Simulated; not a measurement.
# Si/ZnS/CoSi2: a contact from a semiconductor to a metal, part 3 of 6

Aim: where the metal's Fermi level sits in the semiconductor's gap in Si/ZnS/CoSi2, and what the stack passes. The semiconductor is Si diamond(111), undoped, with its far face capped by hydrogen, and the metal is CoSi2 fluorite(111), with ZnS wurtzite(0001) between them (whole bilayers). After relaxation the nearest pair at the metal is Si–Zn at 2.43 Å, along the normal. The common net has a side of 3.85 Å, which strains the semiconductor by -0.5 %, the layer between by +0.0 % and the metal by +1.6 %, against typed lattice constants near PBE's. The first steps treat the bulk crystals alone.

PBE DFT, plane waves, PAW files (the session's first sound run).

So far: The structure; The strained electrode, 6 atoms, electrode Si diamond(111); The strained electrode, 9 atoms, electrode CoSi2 fluorite(111).

## 4. Relaxing the interfaces

System of this step: Si/ZnS/CoSi2. The cell holds 16 atoms: 9 Si, 2 S, 2 Zn, 2 Co and 1 H. Cell: a = 3.850 Å, b = 3.850 Å, c = 35.475 Å, α = 90.0°, β = 90.0°, γ = 120.0°. Vacuum lies along c.

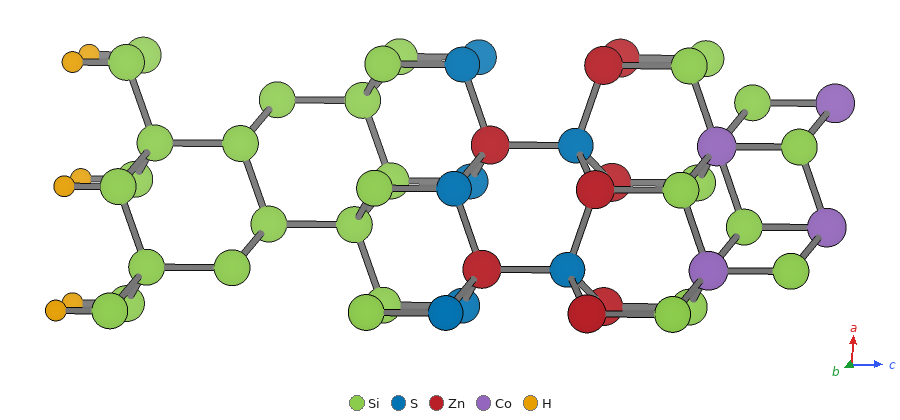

The cell of this step (silicon green, sulfur blue, zinc red, cobalt purple, hydrogen orange). 2×1×1 cells are drawn. Some periodic images of atoms are drawn too.

The bonds at the contact set its dipole, and with it the barrier heights, so the interface is relaxed first in a short slab. The dipole correction removes the field between the unlike outer faces.

Contents of input.yaml:

```yaml
crystal:
  lattice:
    - [3.85, 0.0, 0.0]
    - [-1.925, 3.3341978046, 0.0]
    - [0.0, 0.0, 35.4753009112]
  atoms:
    - { symbol: Si, position: [0.0, 0.0, 0.2255090103] }
    - { symbol: Si, position: [0.33333333, 0.66666667, 0.2478366706] }
    - { symbol: Si, position: [0.33333333, 0.66666667, 0.3148196514] }
    - { symbol: Si, position: [0.66666667, 0.33333333, 0.3371473117] }
    - { symbol: Si, position: [0.66666667, 0.33333333, 0.4041302925] }
    - { symbol: Si, position: [0.0, 0.0, 0.4264579528] }
    - { symbol: S, position: [0.0, 0.0, 0.4887548169] }
    - { symbol: Zn, position: [0.33333333, 0.66666667, 0.5106328554] }
    - { symbol: S, position: [0.33333333, 0.66666667, 0.5776899329] }
    - { symbol: Zn, position: [0.0, 0.0, 0.5995679714] }
    - { symbol: Si, position: [0.0, 0.0, 0.666656902] }
    - { symbol: Co, position: [0.33333333, 0.66666667, 0.6882237195] }
    - { symbol: Si, position: [0.66666667, 0.33333333, 0.709790537] }
    - { symbol: Si, position: [0.33333333, 0.66666667, 0.7529241721] }
    - { symbol: Co, position: [0.66666667, 0.33333333, 0.7744909897] }
    - { symbol: H, position: [0.0, 0.0, 0.1832260709] }
kpoints:
  mp_grid: { grid: [8, 8, 1] }
scf:
  occupations: { method: fermi_dirac, width: 0.1 }
  max_iter: 150
hamiltonian:
  xc: pbe
efield:
  axis: 3
  dipole_correction: true
relax:
  f_tol: 0.04
  max_steps: 60
output:
  forces: true
```

On the command line:

```console
$ dft run input.yaml --threads 8 --pin off --max-ram 24576MiB --backend cpu --events-out ev --progress --plain --runs-dir out
```

Numbers of over 12 decimals in the logs are rounded to 6 here.

Log:

```text
[...]
Crystal: 16 atoms, lattice volume = 455.384 Å³
Basis set: ecut = 420 eV, 8927 PW (Γ), exchange–correlation on 54×54×480 points (8 copies of the dense FFT grid, shifted against one another)
Bands: 70, of which v1, the nominal top of the filled ones, is band 54 counted from 1 (53 counted from 0)
Symmetry: 6 space group operations
[...]
k-points: 10 of 64 (time reversal used)
[...]
SCF iter   1: F=—  HF=-24434.486350 eV  |F-HF|=—  |Δ(HF+E_count)|=         —  Δρ=5.07e-3  dr2=1.73e0  ethr=1.77e-3  p=-0.017 e·Å  D=-6.84e-3 V/Å  ΔV_dip=0.24 eV  dr2_dipole=9.58e-1  V_vac-E_F(+/−)=3.82/3.58 eV  ⟨swp⟩=9.1  Hψ=3699  notcnv=0  defer=3
efield: sawtooth ramp at fractional position 0.9289 (placed from the atoms, in the widest stretch of the axis that holds none; the zero of the levels goes with the place), width 0.1000; the density the first Hamiltonian is built on has a dipole p = -0.017 e·Å; the dipole correction subtracts the counter field D = -6.84e-3 V/Å, which shifts the + side's vacuum level by +0.24 eV against the − side's; the planar-averaged density in the ramp window peaks in size at 4.5e-5 e/Å³
[...]
SCF iter   2: F=—  HF=-24434.512695 eV  |F-HF|=—  |Δ(HF+E_count)|=   2.63e-2  Δρ=4.44e-3  dr2=5.99e-1  ethr=1.62e-3  p=0.044 e·Å  D=1.73e-2 V/Å  ΔV_dip=-0.61 eV  dr2_dipole=3.47e-3  V_vac-E_F(+/−)=3.90/4.51 eV  ⟨swp⟩=3.1  Hψ=1104  notcnv=0  defer=14
[...]
SCF iter   7: F=-24434.444928 eV  HF=-24434.444929 eV  |F-HF|=1.00e-6  |Δ(HF+E_count)|=   4.39e-5  Δρ=6.47e-5  dr2=2.35e-5  ethr=3.74e-8  p=-0.015 e·Å  D=-5.93e-3 V/Å  ΔV_dip=0.21 eV  dr2_dipole=1.91e-6  V_vac-E_F(+/−)=3.91/3.70 eV  ⟨swp⟩=5.0  Hψ=2392  notcnv=0
SCF 1 converged in 7 iterations: F = -24434.444928 eV  dr2 = 2.35e-5
[...]
relax step   1: F+E_penalty+E_count = -24434.44492839 eV  Δ(F+E_penalty+E_count) = +0.000e0 eV  max|allowed force component| = 1.364e0 eV/Å  Δτ_max = 0.0000 Å  (7 SCF iters, dr2 threshold 4.00e-5 eV, accepted)
[...]
SCF iter   1: F=—  HF=-24434.799099 eV  |F-HF|=—  |Δ(HF+E_count)|=         —  Δρ=1.20e-2  dr2=1.20e0  ethr=1.09e-3  p=-0.015 e·Å  D=-5.93e-3 V/Å  ΔV_dip=0.21 eV  dr2_dipole=3.06e-1  V_vac-E_F(+/−)=3.92/3.71 eV  ⟨swp⟩=1.2  Hψ=2664  notcnv=0  defer=11
efield: sawtooth ramp at fractional position 0.9289 (handed on by an earlier solve), width 0.1000; the density the first Hamiltonian is built on has a dipole p = -0.015 e·Å; the dipole correction subtracts the counter field D = -5.93e-3 V/Å, which shifts the + side's vacuum level by +0.21 eV against the − side's; the planar-averaged density in the ramp window peaks in size at 1.2e-5 e/Å³
[...]
SCF iter   2: F=—  HF=-24434.790589 eV  |F-HF|=—  |Δ(HF+E_count)|=   8.51e-3  Δρ=9.34e-3  dr2=4.96e-1  ethr=1.09e-3  p=-0.030 e·Å  D=-1.21e-2 V/Å  ΔV_dip=0.43 eV  dr2_dipole=1.03e-3  V_vac-E_F(+/−)=3.84/3.41 eV  ⟨swp⟩=3.0  Hψ=1326  notcnv=0  defer=11
[...]
SCF iter   8: F=-24434.740339 eV  HF=-24434.740345 eV  |F-HF|=5.88e-6  |Δ(HF+E_count)|=   4.81e-6  Δρ=4.96e-5  dr2=1.13e-5  ethr=1.58e-8  p=-0.011 e·Å  D=-4.55e-3 V/Å  ΔV_dip=0.16 eV  dr2_dipole=2.55e-7  V_vac-E_F(+/−)=3.97/3.81 eV  ⟨swp⟩=4.0  Hψ=2192  notcnv=0
SCF 2 converged in 8 iterations: F = -24434.740339 eV  dr2 = 1.13e-5
relax step   2: F+E_penalty+E_count = -24434.74033944 eV  Δ(F+E_penalty+E_count) = -2.954e-1 eV  max|allowed force component| = 6.814e-1 eV/Å  Δτ_max = 0.1009 Å  (8 SCF iters, dr2 threshold 1.00e-4 eV, accepted)
[...]
SCF iter   7: F=-24434.808782 eV  HF=-24434.808805 eV  |F-HF|=2.31e-5  |Δ(HF+E_count)|=   1.19e-5  Δρ=3.03e-5  dr2=2.55e-5  ethr=2.71e-8  p=-0.017 e·Å  D=-6.89e-3 V/Å  ΔV_dip=0.24 eV  dr2_dipole=1.02e-5  V_vac-E_F(+/−)=4.05/3.81 eV  ⟨swp⟩=3.9  Hψ=2797  notcnv=0
SCF 3 converged in 7 iterations: F = -24434.808782 eV  dr2 = 2.55e-5
relax step   3: F+E_penalty+E_count = -24434.80878165 eV  Δ(F+E_penalty+E_count) = -6.844e-2 eV  max|allowed force component| = 2.200e-1 eV/Å  Δτ_max = 0.1180 Å  (7 SCF iters, dr2 threshold 2.90e-5 eV, accepted)
[...]
relax step   4: F+E_penalty+E_count = -24434.81373042 eV  Δ(F+E_penalty+E_count) = -4.949e-3 eV  max|allowed force component| = 5.006e-2 eV/Å  Δτ_max = 0.0245 Å  (7 SCF iters, dr2 threshold 5.04e-6 eV, accepted)
SCF iter   1: F=—  HF=-24434.815072 eV  |F-HF|=—  |Δ(HF+E_count)|=         —  Δρ=1.39e-3  dr2=1.63e-2  ethr=2.65e-4  p=-0.017 e·Å  D=-6.70e-3 V/Å  ΔV_dip=0.24 eV  dr2_dipole=2.66e-3  V_vac-E_F(+/−)=4.07/3.83 eV  ⟨swp⟩=2.2  Hψ=1212  notcnv=0  defer=13
[...]
SCF iter   8: F=-24434.814626 eV  HF=-24434.814626 eV  |F-HF|=9.38e-8  |Δ(HF+E_count)|=   6.11e-8  Δρ=1.81e-6  dr2=1.18e-8  ethr=9.35e-11  p=-0.017 e·Å  D=-6.77e-3 V/Å  ΔV_dip=0.24 eV  dr2_dipole=1.51e-10  V_vac-E_F(+/−)=4.06/3.82 eV  ⟨swp⟩=5.0  Hψ=2349  notcnv=0
SCF 5 converged in 8 iterations: F = -24434.814626 eV  dr2 = 1.18e-8
relax step   5: F+E_penalty+E_count = -24434.81462609 eV  Δ(F+E_penalty+E_count) = -8.957e-4 eV  max|allowed force component| = 1.383e-2 eV/Å  Δτ_max = 0.0196 Å  (8 SCF iters, accepted)
SCF converged after 8 iterations
Free energy (F): -24434.814626 eV
[...]
Internal energy: -24434.698945 eV  (E = F + TS)
E sigma→0 (E₀):  -24434.756786 eV
Entropy (-TS):   -0.115681 eV (-7.230 meV/atom)
Fermi energy:    3.459566 eV
Dipole field:    D = -0.006758 V/Å  (p = -0.017008 e·Å, saw-weighted, corrected)
Work function:   Φ+ = 4.0583 eV   Φ− = 3.8187 eV
Levels:          The Fermi level and band energies are counted from a zero that moves with the ramp; work functions are not
[...]
--- Forces (eV/Å), atoms counted from 1 ---
  atom   1  Si     0.00000000     0.00000000    -0.00062339
  atom   2  Si     0.00000000    -0.00000000     0.00130196
  atom   3  Si     0.00000000     0.00000000    -0.00254446
  atom   4  Si     0.00000000    -0.00000000     0.00026481
  atom   5  Si     0.00000000     0.00000000     0.00087581
  atom   6  Si     0.00000000    -0.00000000     0.00166249
  atom   7  S      0.00000000     0.00000000    -0.01383441
  atom   8  Zn     0.00000000    -0.00000000     0.00180393
  atom   9  S      0.00000000    -0.00000000     0.00855584
  atom  10  Zn     0.00000000     0.00000000     0.00089478
  atom  11  Si     0.00000000    -0.00000000     0.00472518
  atom  12  Co     0.00000000    -0.00000000    -0.00553409
  atom  13  Si    -0.00000000    -0.00000000     0.00176316
  atom  14  Si     0.00000000     0.00000000     0.00103395
  atom  15  Co     0.00000000     0.00000000     0.00154911
  atom  16  H      0.00000000    -0.00000000    -0.00191180
  max |Σ_I F_I| component: 1.71e-5 eV/Å
--- Relaxed structure (5 steps of the walk, 5 accepted, 0 SCFs on fresh bases) ---
  F+E_penalty+E_count = -24434.81462609 eV   max|allowed force component| = 1.383e-2 eV/Å
  atoms:
    - { symbol: Si, position: [2.1281042827779032e-17, -2.9490299091605714e-17, 0.227545] }
    - { symbol: Si, position: [0.333333, 0.666667, 0.249014] }
    - { symbol: Si, position: [0.333333, 0.666667, 0.315610] }
    - { symbol: Si, position: [0.666667, 0.333333, 0.337085] }
    - { symbol: Si, position: [0.666667, 0.333333, 0.403599] }
    - { symbol: Si, position: [1.4695771686567502e-17, -2.949029909160572e-17, 0.423666] }
    - { symbol: S, position: [1.6020955215867704e-17, -2.9490299091605714e-17, 0.486935] }
    - { symbol: Zn, position: [0.333333, 0.666667, 0.512073] }
    - { symbol: S, position: [0.333333, 0.666667, 0.575983] }
    - { symbol: Zn, position: [2.2332387304867353e-17, -2.949029909160572e-17, 0.602375] }
    - { symbol: Si, position: [2.4446940785965747e-17, -2.949029909160572e-17, 0.671014] }
    - { symbol: Co, position: [0.333333, 0.666667, 0.688154] }
    - { symbol: Si, position: [0.666667, 0.333333, 0.707225] }
    - { symbol: Si, position: [0.333333, 0.666667, 0.753236] }
    - { symbol: Co, position: [0.666667, 0.333333, 0.769212] }
    - { symbol: H, position: [2.1103647823196054e-17, -2.9490299091605714e-17, 0.185132] }
```

The job ended after 18 s (8 threads of Arm Neoverse V2, shared host; peak memory 1.5 GiB; 2.2 min of CPU time).

This run has no spin polarisation although its electron count is odd.

The steps of the relaxation:

```tsv
step	energy less that of the first step (eV)	largest force component (eV/Å)
1	0.0000	1.3637
2	-0.2954	0.6814
3	-0.3639	0.2200
4	-0.3688	0.0501
5	-0.3697	0.0138
```

Forces are held to the 6 operations that the run works with; a distortion that breaks them can't arise in this run.

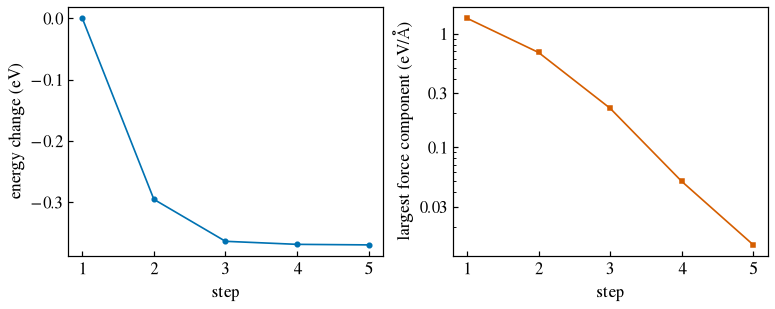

Energy and largest force along the relaxation.

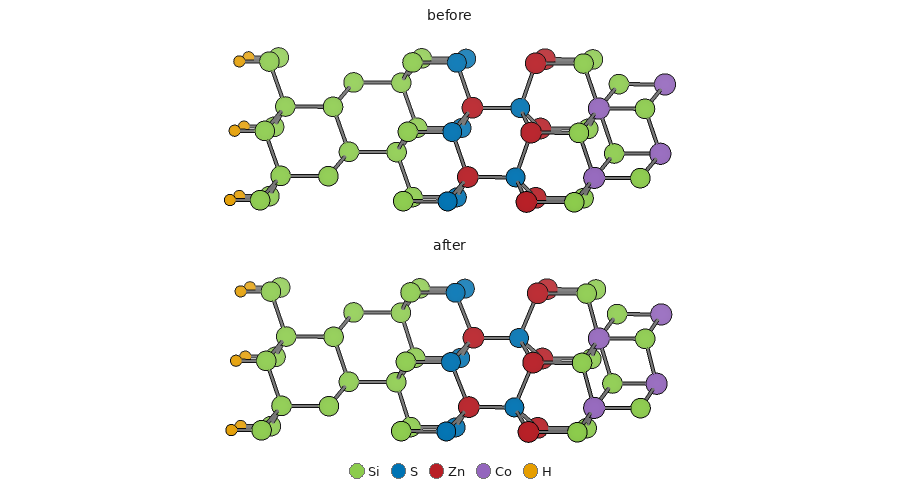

The structure before and after the relaxation, drawn at the same scale.

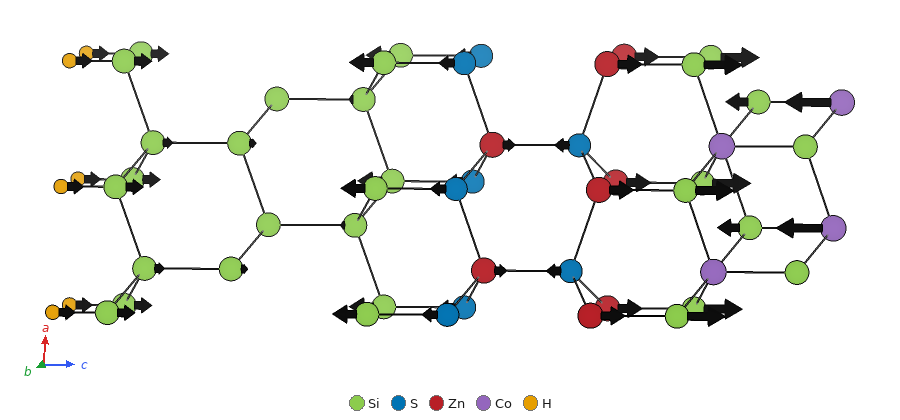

Displacements in the relaxation, exaggerated; the longest in the cell stands for 0.19 Å. 2×1×1 cells are drawn. Some periodic images of atoms are drawn too.

The atoms that moved most (Å):

```tsv
atom	dx	dy	dz	length
Co15	0.000	0.000	-0.187	0.187
Si11	0.000	0.000	0.155	0.155
Zn10	0.000	0.000	0.100	0.100
Si6	0.000	0.000	-0.099	0.099
Si13	0.000	0.000	-0.091	0.091
Si1	0.000	0.000	0.072	0.072
H16	0.000	0.000	0.068	0.068
S7	0.000	0.000	-0.065	0.065
```

This step gave:

```yaml
free_energy: -24434.8146 eV
fermi_energy: 3.460 eV
work_function_upper_face: 4.058 eV
work_function_lower_face: 3.819 eV
dipole_moment: -0.01701 e·Å
dipole_field: -0.006758 V/Å
```

The largest force component on a free atom ends at 0.014 eV/Å. The work functions of the outer faces are 3.82 and 4.06 eV.

(Continued in part 4 of 6.)

[Logs are printed without paths, hosts, clocks, repeated set-up lines and the standing remarks that a program may print on its own settings, such as how far it seeks lower states.]

[Hosts, paths, dates, database ids (printed as entryN), source tags and the programs' standing remarks are cut or masked in the printed files.]
